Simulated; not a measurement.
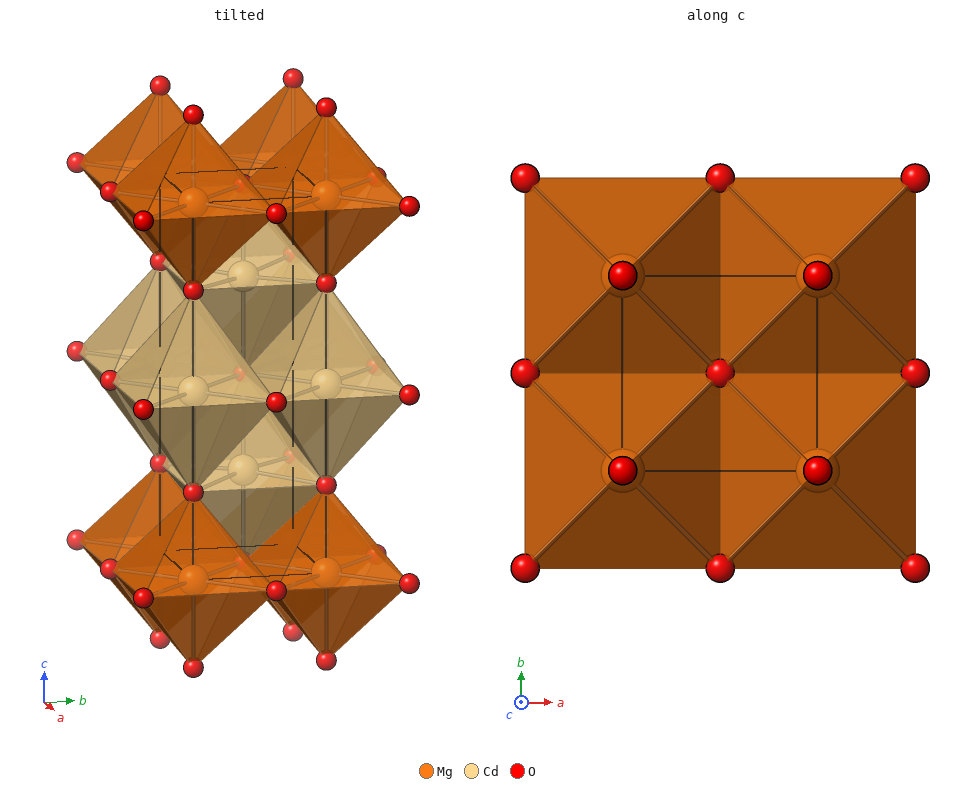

Shown here is a polyhedral view of the crystal, taken slightly off an axis and along the c axis. The edges of the conventional unit cell are marked. Some atoms of the next cells are drawn as well.

MgCd3O4, space group P4/mmm (No. 123), a = 3.308 Å, b = 3.308 Å, c = 9.330 Å, α = 90.00°, β = 90.00°, γ = 90.00°. Starting structure: a structure type filled with these elements by a generator (whether the compound takes this form wasn't checked). Earlier steps of the study may have refined or changed the cell and positions. It went into a calculation with the program.

This one geometry was computed with an electronic-structure code (DFT, plane waves, PAW) at three levels of theory: r2SCAN, PBE and PBEsol.

Question: Which level gives the highest pressure at this volume, and what does that say about its equilibrium volume?

Answer: Highest: PBE (0.0 GPa), which points to the largest equilibrium volume. Lowest, with the smallest volume: PBEsol (-5.8 GPa). Levels within 0.5 GPa of each other can't be told apart.

Question: How does the band gap change with the level of theory?

Answer: PBE: a metal; PBEsol: a metal; r2SCAN: a gap of 0.29 eV, indirect.

Question: Collect the results in a table.

Answer:
| level | cutoff (eV) | k-mesh of the run's cell | gap (eV) | pressure (GPa) |
| --- | --- | --- | --- | --- |
| r2SCAN | 500 | 12×12×4 | 0.29 | -5.1 |
| PBE | 420 | 12×12×4 | metal | 0.0 |
| PBEsol | 420 | 12×12×4 | metal | -5.8 |

Gaps are taken on the k-mesh, the band path or extra points of each run.

Wall time of the runs with 8 atoms in the input: PBE single point, 88 s; PBEsol single point, 99 s; r2SCAN single point, 2.7 min. They ran on one thread of AMD EPYC 7R43 (Zen 3). Launch command: `dft run input.yaml --threads 1 --pin off --max-ram 2560MiB --backend cpu --events-out ev --progress --plain --runs-dir out`. This isn't a like-for-like benchmark. The hosts were shared, so the times are rough. The program was a development build.
